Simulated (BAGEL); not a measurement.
# CH6NSi− (SMILES C[N-][SiH3]) at HF/3-21G (density fitting with qzvpp-jkfit)

Aim: the energy change on altering one bond length of CH6NSi− at HF/3-21G (density fitting with qzvpp-jkfit), from 2 runs. 

Program for the calculation: BAGEL 1.2.2.

## 1. The system as given

CH6NSi−: 9 atoms, total charge -1, spin state singlet. SMILES: `C[N-][SiH3]`. The coordinates come from a GFN2-xTB relaxation.

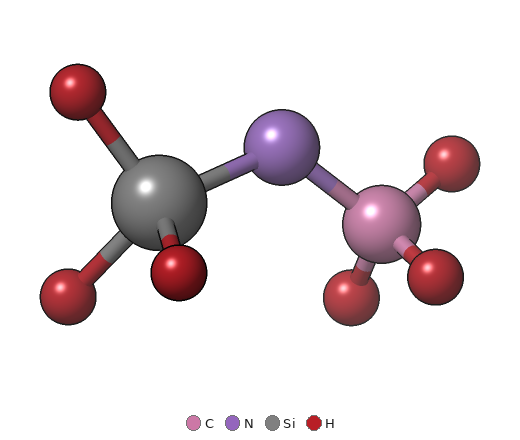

The structure, seen from a chosen angle (carbon pink, nitrogen purple, silicon grey, hydrogen red).

## 2. A single-point energy at HF/3-21G (density fitting with qzvpp-jkfit)

File job.json:

```json
{ "bagel" : [

{
  "title" : "molecule",
  "basis" : "3-21g",
  "df_basis" : "qzvpp-jkfit",
  "angstrom" : true,
  "geometry" : [
    { "atom" : "C", "xyz" : [      -0.712670,       0.919970,      -0.811790 ] },
    { "atom" : "N", "xyz" : [      -0.509930,       0.391650,       0.487660 ] },
    { "atom" : "Si", "xyz" : [       0.578670,      -0.793220,       0.839100 ] },
    { "atom" : "H", "xyz" : [       0.184970,       1.402450,      -1.260460 ] },
    { "atom" : "H", "xyz" : [      -1.495620,       1.699930,      -0.774320 ] },
    { "atom" : "H", "xyz" : [      -1.052450,       0.176080,      -1.567380 ] },
    { "atom" : "H", "xyz" : [       2.062060,      -0.577760,       0.574520 ] },
    { "atom" : "H", "xyz" : [       0.451190,      -2.171650,       0.208950 ] },
    { "atom" : "H", "xyz" : [       0.493780,      -1.047460,       2.303720 ] }
  ]
},

{
  "title" : "hf",
  "charge" : -1
},

{
  "title" : "print",
  "file" : "orbitals.molden",
  "orbitals" : true
}

]}
```

On the command line:

```bash
$ BAGEL_NUM_THREADS=1 BAGEL job.json > job.out
```

The program printed:

```text
* using 1 threads per process

  ===============================================================
  ===============================================================

  *** Geometry ***

  { "atom" : "C", "xyz" : [     -1.346751,      1.738491,     -1.534061 ] },
  { "atom" : "N", "xyz" : [     -0.963628,      0.740111,      0.921544 ] },
  { "atom" : "Si", "xyz" : [      1.093528,     -1.498969,      1.585669 ] },
  { "atom" : "H", "xyz" : [      0.349543,      2.650246,     -2.381924 ] },
  { "atom" : "H", "xyz" : [     -2.826312,      3.212402,     -1.463253 ] },
  { "atom" : "H", "xyz" : [     -1.988842,      0.332743,     -2.961919 ] },
  { "atom" : "H", "xyz" : [      3.896729,     -1.091808,      1.085685 ] },
  { "atom" : "H", "xyz" : [      0.852626,     -4.103824,      0.394858 ] },
  { "atom" : "H", "xyz" : [      0.933109,     -1.979413,      4.353400 ] },

  Number of auxiliary basis functions:      388

  Since a DF basis is specified, we compute 2- and 3-index integrals:
    o Being stored without compression. Storage requirement is 0.006 GB

  Number of basis functions:       43
  Number of electrons      :       33

    * METHOD: MOLECULE                             0.26

  *** RHF ***

  === Nuclear Repulsion ===
   108.6015800137

      * DIIS with orbital gradients will be used.

  === RHF iteration (3-21g) ===
      0       -382.40760589          0.03236519           0.08
      1       -382.48988508          0.02406403           0.08
      2       -382.59025719          0.00215786           0.06
      3       -382.59133037          0.00033392           0.04
      4       -382.59136185          0.00011224           0.03
      5       -382.59136674          0.00003198           0.05
      6       -382.59136736          0.00000815           0.06
      7       -382.59136741          0.00000258           0.05
      8       -382.59136742          0.00000101           0.05
      9       -382.59136742          0.00000034           0.04
     10       -382.59136742          0.00000014           0.05
     11       -382.59136742          0.00000004           0.04
     12       -382.59136742          0.00000001           0.05
    * SCF iteration converged.

    * Permanent dipole moment:
           (   -0.182898,     0.004562,     0.729664) a.u.

    * METHOD: HF                                   1.05

    * METHOD: PRINT                                0.01

  ===============================================================
```

Run time: 2 s. Hardware: 1 thread of Intel Xeon at 2.50GHz (Skylake/Cascade Lake), shared host.

## 3. The distorted shape at the same level

File calc.json:

```json
{ "bagel" : [

{
  "title" : "molecule",
  "basis" : "3-21g",
  "df_basis" : "qzvpp-jkfit",
  "angstrom" : true,
  "geometry" : [
    { "atom" : "C", "xyz" : [       0.226857,      -0.015969,      -0.856753 ] },
    { "atom" : "N", "xyz" : [       0.429597,      -0.544289,       0.442697 ] },
    { "atom" : "Si", "xyz" : [       1.518197,      -1.729159,       0.794137 ] },
    { "atom" : "H", "xyz" : [       1.124497,       0.466511,      -1.305423 ] },
    { "atom" : "H", "xyz" : [      -1.495620,       1.699930,      -0.774320 ] },
    { "atom" : "H", "xyz" : [      -0.112923,      -0.759859,      -1.612343 ] },
    { "atom" : "H", "xyz" : [       3.001587,      -1.513699,       0.529557 ] },
    { "atom" : "H", "xyz" : [       1.390717,      -3.107589,       0.163987 ] },
    { "atom" : "H", "xyz" : [       1.433307,      -1.983399,       2.258757 ] }
  ]
},

{
  "title" : "hf",
  "charge" : -1
},

{
  "title" : "print",
  "file" : "orbitals.molden",
  "orbitals" : true
}

]}
```

On the command line:

```bash
$ BAGEL_NUM_THREADS=1 BAGEL calc.json > calc.out
```

The program printed:

```text
* using 1 threads per process

  ===============================================================
  ===============================================================

  *** Geometry ***

  { "atom" : "C", "xyz" : [      0.428698,     -0.030177,     -1.619029 ] },
  { "atom" : "N", "xyz" : [      0.811821,     -1.028557,      0.836576 ] },
  { "atom" : "Si", "xyz" : [      2.868977,     -3.267637,      1.500701 ] },
  { "atom" : "H", "xyz" : [      2.124991,      0.881578,     -2.466892 ] },
  { "atom" : "H", "xyz" : [     -2.826312,      3.212402,     -1.463253 ] },
  { "atom" : "H", "xyz" : [     -0.213394,     -1.435925,     -3.046887 ] },
  { "atom" : "H", "xyz" : [      5.672177,     -2.860477,      1.000718 ] },
  { "atom" : "H", "xyz" : [      2.628074,     -5.872492,      0.309891 ] },
  { "atom" : "H", "xyz" : [      2.708558,     -3.748081,      4.268432 ] },

  Number of auxiliary basis functions:      388

  Since a DF basis is specified, we compute 2- and 3-index integrals:
    o Being stored without compression. Storage requirement is 0.006 GB

  Number of basis functions:       43
  Number of electrons      :       33

    * METHOD: MOLECULE                             0.29

  *** RHF ***

  === Nuclear Repulsion ===
   105.5818856996

      * DIIS with orbital gradients will be used.

  === RHF iteration (3-21g) ===
      0       -382.27378043          0.03006947           0.05
      1       -382.32789334          0.02548631           0.04
      2       -382.43150636          0.00229855           0.04
      3       -382.43277013          0.00069406           0.05
      4       -382.43288023          0.00021417           0.05
      5       -382.43289537          0.00005262           0.06
      6       -382.43289673          0.00001538           0.05
      7       -382.43289688          0.00000505           0.04
      8       -382.43289689          0.00000247           0.05
      9       -382.43289690          0.00000086           0.05
     10       -382.43289690          0.00000026           0.05
     11       -382.43289690          0.00000011           0.05
     12       -382.43289690          0.00000003           0.03
     13       -382.43289690          0.00000001           0.06
    * SCF iteration converged.

    * Permanent dipole moment:
           (   -2.046149,     2.006037,     0.235827) a.u.

    * METHOD: HF                                   0.91

    * METHOD: PRINT                                0.01

  ===============================================================
```

It took 1.8 s on 1 thread of Intel Xeon at 2.50GHz (Skylake/Cascade Lake), shared host.

## 4. Summary of results

At HF/3-21G (density fitting with qzvpp-jkfit):

| quantity | value |
| --- | --- |
| first shape: total energy | -382.59137 Eh |
| first shape: HOMO energy | -1.93 eV |
| first shape: LUMO energy | 10.60 eV |
| first shape: HOMO–LUMO gap (to an unbound level, set by the basis) | 12.53 eV |
| distorted shape: total energy | -382.43290 Eh |
| distorted shape: HOMO energy | -1.85 eV |
| distorted shape: LUMO energy | 7.05 eV |
| distorted shape: HOMO–LUMO gap (to an unbound level, set by the basis) | 8.90 eV |
| energy change with the C1–H5 bond stretched from 1.106 to 2.433 Å | 4.312 eV |

What this shows: With the C1–H5 bond stretched from 1.106 to 2.433 Å the energy rises by 4.31 eV (99 kcal/mol). The first shape isn't relaxed at this level, so the change isn't measured from a minimum.
